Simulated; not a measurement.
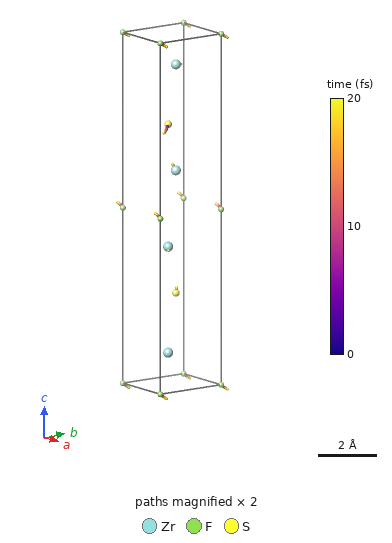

Molecular dynamics of an 8-atom cell of Zr$_{2}$SF, 20 fs long. Dots mark each atom's position at evenly spaced times, coloured by time; spheres stand at the starting positions. The excursions are magnified 2 times. Seen slightly off an axis in the reduced simulation cell.

Method: DFT, PAW plane waves, PBE. Settings: plane-wave cutoff 420 eV; k-point mesh 5 × 5 × 2; Fermi-Dirac smearing 0.1 eV; Langevin thermostat and barostat (NPT); set temperature 1200 K; time step 1 fs; target pressure 1 GPa.

Input file:
```yaml
crystal:
  lattice:
    - [1.72340442, 2.98502401, 0.0]
    - [-1.72340442, 2.98502401, 0.0]
    - [0.0, 0.0, 12.291189]
  atoms:
    - { symbol: Zr, position: [0.33333333, 0.33333333, 0.099] }
    - { symbol: Zr, position: [0.66666667, 0.66666667, 0.599] }
    - { symbol: Zr, position: [0.33333333, 0.33333333, 0.401] }
    - { symbol: Zr, position: [0.66666667, 0.66666667, 0.901] }
    - { symbol: F, position: [0.0, 0.0, 0.0] }
    - { symbol: F, position: [0.0, 0.0, 0.5] }
    - { symbol: S, position: [0.66666667, 0.66666667, 0.25] }
    - { symbol: S, position: [0.33333333, 0.33333333, 0.75] }
kpoints:
  mp_grid: { grid: [5, 5, 2] }
magnetization:
  spin_polarized: false
scf:
  occupations: { method: fermi_dirac, width: 0.1 }
hamiltonian:
  pseudopotentials: { kind: paw }
  xc: pbe
basis:
  ecutwfc: 420
md:
  timestep: 1.0
  n_steps: 20
  ensemble: npt_langevin
  temperature: 1200.0
  initial_velocities: maxwell_boltzmann
  seed: 633579
  pressure: 1.0
```

Run as
```bash
dft run input.yaml --threads 2 --pin off --max-ram 2560MiB --backend cpu --events-out ev --progress --plain --runs-dir out
```

### What do the traces tell about the motion?

In the second half of the run the atoms are, in the root-mean-square, this far from where they began (common drift taken out): S 0.18 Å, F 0.12 Å, Zr 0.08 Å. The run lasts only 20 fs, too short to tell vibration from diffusion. Over the second half the temperature averages 1225 K (spread ±66 K). The pressure hasn't settled at its target of 1.0 GPa. The potential energy in the second half lies on average 6.5 meV per atom below the first frame. The mean pressure there is 5.4 GPa. The volume ends +0.4 % from the start.

The run took 2.3 min on 2 threads of Arm Neoverse V2 (shared host), peak memory 0.51 GiB.
